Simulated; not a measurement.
# Geometry relaxation, with input and output: C₂H₆Al

The run: geometry relaxation of C₂H₆Al, multiplicity 2, SMILES [CH3][Al][CH3]. Method and program: HF/3-21G, UHF.

The geometry comes from this level: PBE0-D4/def2-TZVP. Figures and captions count atoms from 1; the log counts them from 0 in places.

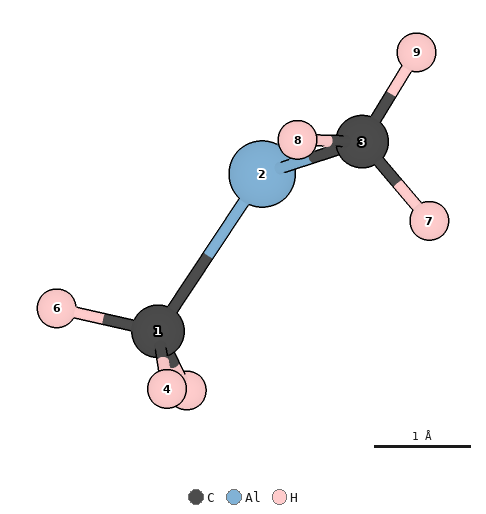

**Figure 1.** The starting structure (ball-and-stick view, seen at a tilt; atoms are numbered from 1 in the order of the input). Sticks mark near contacts. Bond lengths as drawn: Al–C 1.97 Å and C–H 1.09 to 1.10 Å.

**The input**
```yaml
crystal:
  periodic: [false, false, false]
  atoms:
    - {symbol: C, position_ang: [-0.810700, 1.130600, -0.941500]}
    - {symbol: Al, position_ang: [0.731000, 0.705500, 0.211900]}
    - {symbol: C, position_ang: [0.877300, -1.111400, 0.957800]}
    - {symbol: H, position_ang: [-1.467800, 0.264500, -1.069000]}
    - {symbol: H, position_ang: [-0.481900, 1.460900, -1.931900]}
    - {symbol: H, position_ang: [-1.401500, 1.950000, -0.519700]}
    - {symbol: H, position_ang: [0.915300, -1.838200, 0.137400]}
    - {symbol: H, position_ang: [-0.021800, -1.337900, 1.543500]}
    - {symbol: H, position_ang: [1.748700, -1.270300, 1.594400]}
basis:
  gaussian: {orbitals: 3-21G.json}
magnetization: {spin_polarized: true, initial_magnetization: 1}
hamiltonian: {xc: hf}
relax: {f_tol: 0.002}
output: {orbitals: {seedname: orbitals}}
```

Run on 1 thread of Arm Neoverse V2, 24 GiB of memory available, shared host.

Launch command:
```bash
dft run in.yaml --threads 1 --pin off --max-ram 3480MiB --events-out events.jsonl --progress --plain --runs-dir runs
```

**Log**
```
The last accepted step is kept in runs//last_step.txt (removed where the run ends without a failure and the disk answers)
Functional definition: HF
  name "HF"
  exchange = exact_x
  correlation = 0
561 factors; integrals over basis functions are off by at most 5.3e-4 eV
mean field evaluation 1: about -8688.2639 eV, gradient 1.8e1 eV
mean field evaluation 2: about -8688.2590 eV, gradient 1.8e1 eV
mean field evaluation 4: about -8690.3289 eV, gradient 1.7e0 eV
mean field evaluation 8: about -8690.3920 eV, gradient 1.6e-4 eV
mean field -8690.39181349 eV, -319.3660085868 hartree, gradient 2.2e-5 eV, S^2 0.751993; 0 other end points of the search recorded, 0 dependent functions left out
the calculation of the forces begins
reference -8690.39181349 eV, -319.3660085868 hartree; 16, 15 occupied and 27, 28 virtual orbitals, 561 factors
relax step   1: F+E_penalty+E_count = -8690.39181349 eV  Δ(F+E_penalty+E_count) = +0.000e0 eV  max|allowed force component| = 6.472e-1 eV/Å  Δτ_max = 0.0000 Å  (36 SCF iters, accepted)
these checks for a lower state are left out or cut short: starts, cluster_reference, orbital_swaps, neighbouring_geometries, increment
561 factors; integrals over basis functions are off by at most 5.4e-4 eV
mean field evaluation 16: about -8690.4180 eV, gradient 2.6e-5 eV
mean field -8690.41796295 eV, -319.3669695615 hartree, gradient 2.6e-5 eV, S^2 0.752189; 0 other end points of the search recorded, 0 dependent functions left out
the calculation of the forces begins
reference -8690.41796295 eV, -319.3669695615 hartree; 16, 15 occupied and 27, 28 virtual orbitals, 561 factors
relax step   2: F+E_penalty+E_count = -8690.41796295 eV  Δ(F+E_penalty+E_count) = -2.615e-2 eV  max|allowed force component| = 3.100e-1 eV/Å  Δτ_max = 0.0521 Å  (25 SCF iters, accepted)
these checks for a lower state are left out or cut short: starts, cluster_reference, orbital_swaps, neighbouring_geometries, increment
561 factors; integrals over basis functions are off by at most 5.5e-4 eV
mean field -8690.41670730 eV, -319.3669234173 hartree, gradient 3.2e-5 eV, S^2 0.752245; 0 other end points of the search recorded, 0 dependent functions left out
the calculation of the forces begins
reference -8690.41670730 eV, -319.3669234173 hartree; 16, 15 occupied and 27, 28 virtual orbitals, 561 factors
relax step   3: F+E_penalty+E_count = -8690.41670730 eV  Δ(F+E_penalty+E_count) = +1.256e-3 eV  max|allowed force component| = 2.242e-1 eV/Å  Δτ_max = 0.0456 Å  (25 SCF iters, rejected (line search))
these checks for a lower state are left out or cut short: starts, cluster_reference, orbital_swaps, neighbouring_geometries, increment
561 factors; integrals over basis functions are off by at most 5.5e-4 eV
mean field -8690.42144459 eV, -319.3670975094 hartree, gradient 2.9e-5 eV, S^2 0.752305; 0 other end points of the search recorded, 0 dependent functions left out
the calculation of the forces begins
reference -8690.42144459 eV, -319.3670975094 hartree; 16, 15 occupied and 27, 28 virtual orbitals, 561 factors
relax step   4: F+E_penalty+E_count = -8690.42144459 eV  Δ(F+E_penalty+E_count) = -3.482e-3 eV  max|allowed force component| = 3.689e-2 eV/Å  Δτ_max = 0.0225 Å  (27 SCF iters, accepted)
these checks for a lower state are left out or cut short: starts, cluster_reference, orbital_swaps, neighbouring_geometries, increment
561 factors; integrals over basis functions are off by at most 5.5e-4 eV
mean field -8690.42152099 eV, -319.3671003170 hartree, gradient 2.8e-5 eV, S^2 0.752329; 0 other end points of the search recorded, 0 dependent functions left out
the calculation of the forces begins
reference -8690.42152099 eV, -319.3671003170 hartree; 16, 15 occupied and 27, 28 virtual orbitals, 561 factors
relax step   5: F+E_penalty+E_count = -8690.42152099 eV  Δ(F+E_penalty+E_count) = -7.640e-5 eV  max|allowed force component| = 1.444e-3 eV/Å  Δτ_max = 0.0035 Å  (29 SCF iters, accepted)
561 factors; integrals over basis functions are off by at most 5.5e-4 eV
mean field evaluation 32: about -8690.4258 eV, gradient 3.5e-2 eV
```

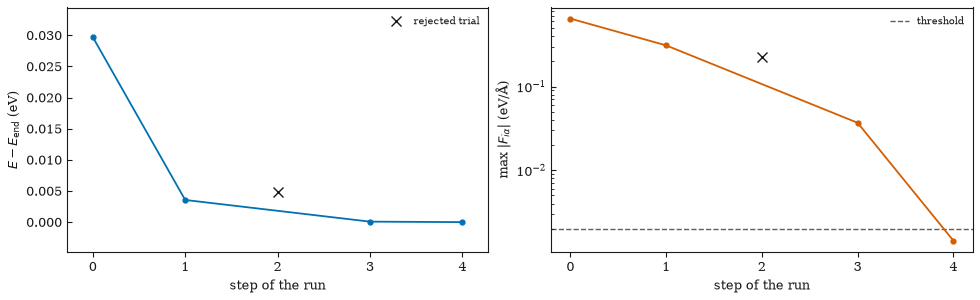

**Figure 2.** Progress of the relaxation, step by step (the first geometry is step 0 here and step 1 in the log).

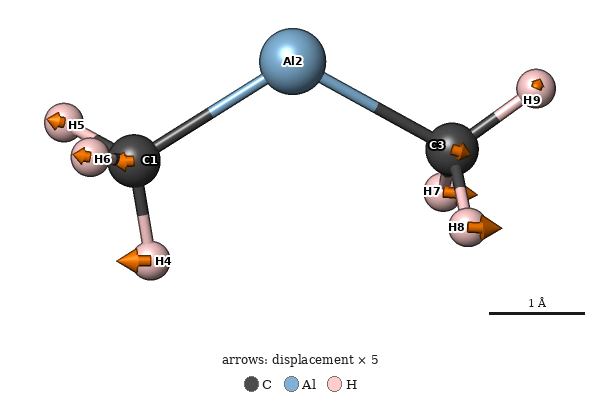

**Figure 3.** The starting structure with the displacements as orange arrows, magnified 5 times (ball-and-stick view, seen at an oblique angle). The two geometries are laid on each other by the best rigid fit. After 4 geometry steps the energy has fallen by 0.030 eV. The largest force component goes from 0.65 to 0.0014 eV/Å. The line search rejected the trial step at point 2 (counted from 0) and went back. The largest moves after the best rigid fit, 0.075 Å, are those of H4 and H8. Largest moves by element: H 0.075 Å, C 0.049 Å, Al 0.010 Å. Among the contacts that change: Al2–C3 1.969 → 2.009 Å, C1–H4 1.095 → 1.087 Å, C3–H7 1.097 → 1.090 Å. Among the angles that change: Al2–C3–H9 114.5° → 112.5°. (Atoms are counted from 1 in the order of the input.)

```
mean field -8690.42152099 eV, -319.3671003170 hartree, gradient 2.8e-5 eV, S^2 0.752329; 1 other end points of the search recorded, 0 dependent functions left out
the calculation of the forces begins
reference -8690.42152099 eV, -319.3671003170 hartree; 16, 15 occupied and 27, 28 virtual orbitals, 561 factors
Total energy: -8690.42152099 eV, -319.3671003170 hartree
Atom 0 at    -0.836579     1.161854    -0.969496 Å, force    -0.000474    -0.000688    -0.000339 eV/Å
Atom 1 at     0.723887     0.698737     0.209698 Å, force     0.000739     0.001013     0.000175 eV/Å
Atom 2 at     0.888717    -1.149749     0.978761 Å, force    -0.000450    -0.001089     0.000008 eV/Å
Atom 3 at    -1.503025     0.314444    -1.111724 Å, force    -0.000644    -0.000650    -0.000211 eV/Å
Atom 4 at    -0.496215     1.494167    -1.948818 Å, force     0.000672    -0.000094     0.001208 eV/Å
Atom 5 at    -1.414436     1.979609    -0.541783 Å, force     0.001158    -0.000444     0.000383 eV/Å
Atom 6 at     0.943743    -1.891075     0.181477 Å, force     0.000343     0.000094    -0.000399 eV/Å
Atom 7 at     0.013443    -1.392267     1.581412 Å, force    -0.000097     0.000414     0.000511 eV/Å
Atom 8 at     1.769065    -1.262021     1.603374 Å, force    -0.001248     0.001444    -0.001336 eV/Å
Dipole moment:     0.012901     0.014295     0.003262 e Å
```

**Trajectory as extended XYZ (Å, eV, eV/Å), 5 frames, from step=1 to step=5**
```
9
Properties=species:S:1:pos:R:3:forces:R:3 step=1 energy=-8690.39181
C    -0.8107    1.1306   -0.9415   -0.5481   0.1594  -0.4119
Al    0.7310    0.7055    0.2119    0.4338   0.4241   0.1305
C     0.8773   -1.1114    0.9578    0.0166  -0.6472   0.2430
H    -1.4678    0.2645   -1.0690    0.1101   0.2247  -0.0068
H    -0.4819    1.4609   -1.9319   -0.0950  -0.0720   0.1594
H    -1.4015    1.9500   -0.5197    0.0697  -0.1596  -0.0957
H     0.9153   -1.8382    0.1374    0.0013   0.0691   0.2030
H    -0.0218   -1.3379    1.5435    0.1971  -0.0318  -0.0871
H     1.7487   -1.2703    1.5944   -0.1854   0.0333  -0.1345
9
Properties=species:S:1:pos:R:3:forces:R:3 step=2 energy=-8690.41796
C    -0.8246    1.1519   -0.9581   -0.2361   0.0734  -0.1785
Al    0.7318    0.7064    0.2121    0.1089   0.1090   0.0318
C     0.8859   -1.1330    0.9710   -0.0339  -0.3100   0.0871
H    -1.4890    0.2996   -1.0964    0.0497   0.0297   0.0218
H    -0.4976    1.4829   -1.9442    0.0202  -0.0213   0.0456
H    -1.4137    1.9684   -0.5392    0.0415  -0.0330   0.0127
H     0.9328   -1.8747    0.1700    0.0116   0.0648   0.0304
H     0.0033   -1.3771    1.5669    0.0504   0.0443  -0.0276
H     1.7597   -1.2706    1.6009   -0.0123   0.0432  -0.0234
9
Properties=species:S:1:pos:R:3:forces:R:3 step=3 energy=-8690.41671 accepted=F
C    -0.8411    1.1691   -0.9750   -0.1154  -0.0902  -0.0414
Al    0.6999    0.6751    0.2026    0.2242   0.2157   0.0684
C     0.8966   -1.1550    0.9858   -0.1208  -0.1054  -0.0419
H    -1.5140    0.3267   -1.1223   -0.0324   0.0457  -0.0371
H    -0.4942    1.5037   -1.9513    0.0066  -0.0143   0.0136
H    -1.4122    1.9902   -0.5442    0.0099  -0.0167   0.0069
H     0.9536   -1.8972    0.1888    0.0041  -0.0328   0.0345
H     0.0218   -1.3987    1.5893    0.0212  -0.0427   0.0097
H     1.7781   -1.2602    1.6092    0.0026   0.0408  -0.0126
9
Properties=species:S:1:pos:R:3:forces:R:3 step=4 energy=-8690.42144
C    -0.8349    1.1598   -0.9676   -0.0246   0.0073  -0.0185
Al    0.7256    0.7004    0.2102    0.0024   0.0035   0.0003
C     0.8876   -1.1473    0.9771   -0.0039  -0.0369   0.0104
H    -1.5019    0.3124   -1.1097    0.0109   0.0016   0.0064
H    -0.4955    1.4915   -1.9475    0.0003   0.0031  -0.0007
H    -1.4133    1.9776   -0.5406    0.0006   0.0029  -0.0009
H     0.9422   -1.8890    0.1797    0.0032   0.0116   0.0028
H     0.0116   -1.3906    1.5790    0.0073   0.0096  -0.0033
H     1.7672   -1.2612    1.6023    0.0037  -0.0028   0.0033
9
Properties=species:S:1:pos:R:3:forces:R:3 step=5 energy=-8690.42152
C    -0.8366    1.1619   -0.9695   -0.0005  -0.0007  -0.0003
Al    0.7239    0.6987    0.2097    0.0007   0.0010   0.0002
C     0.8887   -1.1497    0.9788   -0.0004  -0.0011   0.0000
H    -1.5030    0.3144   -1.1117   -0.0006  -0.0006  -0.0002
H    -0.4962    1.4942   -1.9488    0.0007  -0.0001   0.0012
H    -1.4144    1.9796   -0.5418    0.0012  -0.0004   0.0004
H     0.9437   -1.8911    0.1815    0.0003   0.0001  -0.0004
H     0.0134   -1.3923    1.5814   -0.0001   0.0004   0.0005
H     1.7691   -1.2620    1.6034   -0.0012   0.0014  -0.0013
```

**Summary**

| quantity | value |
| --- | --- |
| outcome | converged |
| total energy | −319.367100 hartree |
| basis functions | 43 |
| largest force | 0.002 eV/Å |
| ⟨S²⟩ | 0.752 |
| SCF solution under orbital rotations | stable |
| HOMO (either spin) | −7.29 eV |
| LUMO (either spin) | 1.41 eV |
| dipole moment | 0.09 D |
| wall time | 2.3 s |
| peak memory | 0.094 GiB |
